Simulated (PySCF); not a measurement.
## NMR shielding calculation, with input and output: C5H7NOSi

- system: C5H7NOSi, SMILES [SiH3]Oc1ccncc1
- method: GIAO PBE0/pcSseg-1 NMR shielding, non-relativistic, gas phase (PySCF 2.14.0)

The geometry comes from this level: GFN2-xTB, MD frame at 625 fs, 200 K. It belongs to a series of runs on one base structure; here: MD frame at 625 fs, 200 K. Figures and captions count atoms from 1; the log counts them from 0 in places.

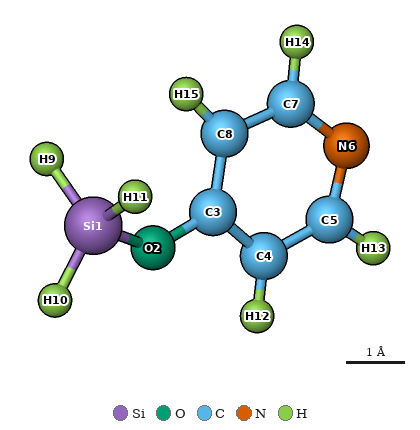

Fig. 1: The structure (ball-and-stick view, seen at a tilt; atoms are numbered from 1 in the order of the input). Bond lengths as drawn: C–C 1.37 to 1.42 Å, C–H 1.04 to 1.08 Å, C–N 1.32 to 1.35 Å, C–O 1.33 Å, H–Si 1.45 to 1.48 Å and O–Si 1.60 Å.

Input:
```
{"job": {"kind": "nmr", "xc": "PBE0", "basis": "pcSseg-1", "pop": false}, "charge": 0, "multiplicity": 1}
Si     2.125300     1.046400    -0.458200
O      1.017500    -0.107900    -0.403000
C     -0.250200    -0.161900    -0.000400
C     -1.032000    -1.290700    -0.365800
C     -2.372200    -1.260900    -0.047400
N     -2.978400    -0.328600     0.661600
C     -2.156400     0.616000     1.163000
C     -0.806300     0.770900     0.841700
H      2.446200     1.453900     0.924000
H      3.124100     0.265900    -1.168600
H      1.562400     2.251800    -1.063500
H     -0.647000    -2.029900    -1.003500
H     -3.050300    -1.991200    -0.358900
H     -2.542300     1.362200     1.837800
H     -0.295300     1.533800     1.322300
```

The first line tells a small driver script what to run in PySCF; the rest is the geometry in Å.

Hardware: 1 CPU thread, shared host.

Launch command:
```bash
OMP_NUM_THREADS=1 python <driver script> task.json out
```

Output:
```
coarse grid: 13544 points
cycle   1  E = -613.5287361801  dE =  1.522e+00  |g| = 6.500e-01  |ddm| = 3.776e+00
cycle   2  E = -613.4586808842  dE =  7.006e-02  |g| = 9.118e-01  |ddm| = 1.347e+00
cycle   3  E = -613.6058804030  dE = -1.472e-01  |g| = 1.073e-01  |ddm| = 8.460e-01
cycle   4  E = -613.6080324459  dE = -2.152e-03  |g| = 3.931e-02  |ddm| = 1.141e-01
cycle   5  E = -613.6083825618  dE = -3.501e-04  |g| = 9.657e-03  |ddm| = 4.392e-02
cycle   6  E = -613.6084015424  dE = -1.898e-05  |g| = 4.269e-03  |ddm| = 1.332e-02
cycle   7  E = -613.6084055431  dE = -4.001e-06  |g| = 1.294e-03  |ddm| = 4.791e-03
final grid: 127776 points
cycle   8  E = -613.6638435729  dE = -2.294e-05  |g| = 1.060e-02  |ddm| = 3.331e-02
cycle   9  E = -613.6638079903  dE =  3.558e-05  |g| = 1.704e-02  |ddm| = 2.347e-02
cycle  10  E = -613.6638653705  dE = -5.738e-05  |g| = 1.856e-03  |ddm| = 1.574e-02
cycle  11  E = -613.6638662261  dE = -8.556e-07  |g| = 4.747e-04  |ddm| = 2.211e-03
cycle  12  E = -613.6638662743  dE = -4.816e-08  |g| = 1.441e-04  |ddm| = 5.520e-04
cycle  13  E = -613.6638662787  dE = -4.472e-09  |g| = 3.235e-05  |ddm| = 1.578e-04
cycle  14  E = -613.6638662789  dE = -1.892e-10  |g| = 1.348e-05  |ddm| = 3.689e-05
```

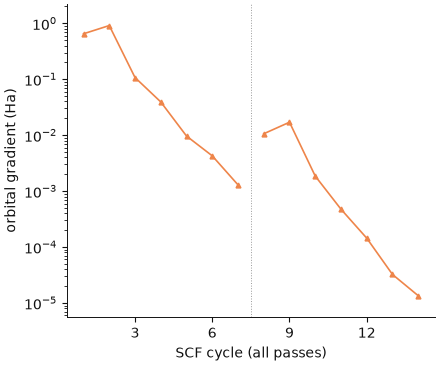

Fig. 2: Convergence of the self-consistent field: orbital gradient against the SCF cycle. The dotted line marks the change from a coarse to the final integration grid. The first 7 cycles use a coarse grid, the final grid takes over at cycle 8, and the field converges after 14 cycles in all.

```
converged SCF energy = -613.6638662789

GIAO shielding tensors (ppm)
atom      isotropic    diamagn.    paramagn.     s11        s22        s33       span
  0 Si     392.473     881.161    -488.688    350.461    364.384    462.572    112.111
  1 O      235.407     399.104    -163.697    139.639    231.667    334.914    195.275
  2 C       18.625     249.180    -230.556    -75.788      8.905    122.757    198.545
  3 C       69.235     255.003    -185.768    -24.930     66.329    166.307    191.237
  4 C       29.823     249.129    -219.307    -79.149     20.996    147.622    226.770
  5 N      -72.784     333.004    -405.788   -362.449   -165.551    309.647    672.096
  6 C       21.659     251.251    -229.592    -95.138     17.466    142.651    237.789
  7 C       72.845     260.821    -187.975    -27.567     73.451    172.652    200.220
  8 H       26.252      30.118      -3.866     23.137     24.789     30.830      7.693
  9 H       26.442      29.570      -3.128     22.090     25.467     31.768      9.679
 10 H       26.598      30.107      -3.509     23.903     24.855     31.036      7.133
 11 H       25.126      33.500      -8.373     22.288     23.554     29.538      7.250
 12 H       23.320      29.599      -6.279     19.277     23.259     27.424      8.147
 13 H       22.923      29.166      -6.244     19.540     21.290     27.938      8.398
 14 H       25.414      35.877     -10.463     22.394     23.462     30.385      7.992
```

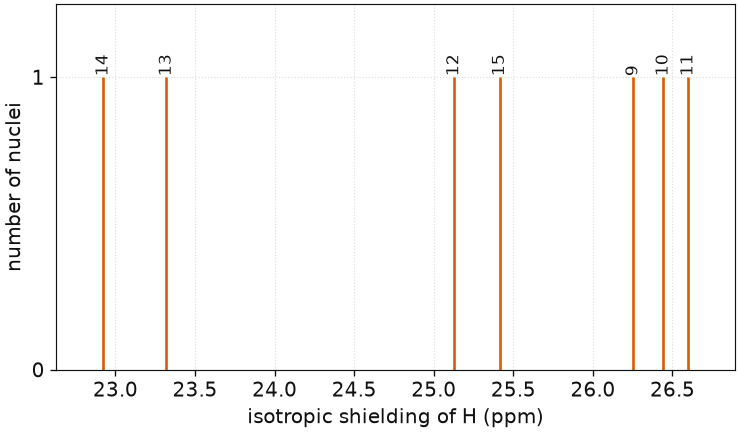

Fig. 3: Isotropic shieldings of the hydrogen nuclei in this fixed geometry, labelled by atom number; shielding grows to the right, so chemical shift grows to the left. The least shielded is H14 (22.9 ppm), the most shielded H11 (26.6 ppm).

Summary:

- outcome: converged
- total energy: −613.663866 hartree
- HOMO: −7.38 eV
- LUMO: −0.70 eV
- dipole moment: 2.92 D
- isotropic shielding, Si: 392.5 ppm
- isotropic shielding, O: 235.4 ppm
- isotropic shielding, C: 18.6 to 72.8 ppm
- isotropic shielding, N: −72.8 ppm
- isotropic shielding, H: 22.9 to 26.6 ppm
- wall time: 51 s
- peak memory: 0.84 GiB

Hardware used: one thread of Intel Xeon at 2.5 GHz. The machine was shared with other jobs.
